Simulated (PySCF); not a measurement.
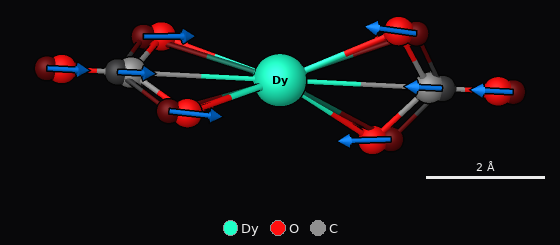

A relaxation of DyC₂O₆ (charge −1). The starting structure is drawn faded, the final one solid; blue arrows show the displacements, 3 times their true length. The two geometries are superimposed by the best rigid fit.

Style: ball-and-stick. Shown from a free direction.

Theory: PySCF 2.14.0, RKS PBE, Dy lcecp-1-SVP with ECP55, O def2-SVP, C def2-SVP; non-relativistic Hamiltonian with scalar-relativistic core potentials; density fitting.

Input file:
```
mol = gto.M(atom='''
Dy     0.00000     0.00000     0.00000
O      0.77780     0.77780     2.18640
O     -0.77780    -0.77780     2.18640
C     -0.00000     0.00000     2.86640
O     -0.00000     0.00000     4.11640
O      0.77780    -0.77780    -2.18640
O     -0.77780     0.77780    -2.18640
C      0.00000    -0.00000    -2.86640
O      0.00000    -0.00000    -4.11640''',
    basis={'Dy': 'lcecp-1-SVP', 'O': 'def2-SVP', 'C': 'def2-SVP'},
    ecp={'Dy': 'lcecp-1-SVP'},
    charge=-1, spin=0)
mf = dft.RKS(mol, xc='PBE')
mf.grids.atom_grid = (50, 194)  # f atoms: at least (60, 302), unpruned
mf = mf.density_fit()  # Dy AutoAux, O def2-universal-JKFIT, C def2-universal-JKFIT
mf.conv_tol = 1e-08; mf.max_cycle = 55
mf.kernel(dm0)
# quasi-Newton relaxation in Cartesian coordinates to a largest gradient under 0.00045 Eh/bohr, steps kept in the point group
```

Command:
```bash
OMP_NUM_THREADS=4 python run.py
```

### Describe the change and its energy.

The largest moves after the best rigid fit, 0.32 Å, are those of O2, O3, O6 and O7. By element the largest moves are O 0.32 Å, C 0.23 Å. Dy stays in place. Some distances before and after: Dy1–O2 2.448 → 2.181 Å, Dy1–C4 2.866 → 2.632 Å, O2–C4 1.293 → 1.367 Å, C4–O5 1.250 → 1.222 Å. Among the angles between lasting bonds that change: O2–Dy1–O3 53.4° → 62.5°, O2–Dy1–O6 142.9° → 136.9°, O2–C4–O3 116.6° → 111.8°. The energy falls by 42.8 kcal/mol in 7 geometry steps. Largest force component: 3.8 eV/Å at the start, 0.002 eV/Å at the end.

Limits of the set-up: the basis has no diffuse functions, which an anion needs.

The PySCF run behind this (9 atoms in its input) took 33 s on 4 threads of Arm Neoverse V2. The host was shared with other jobs.
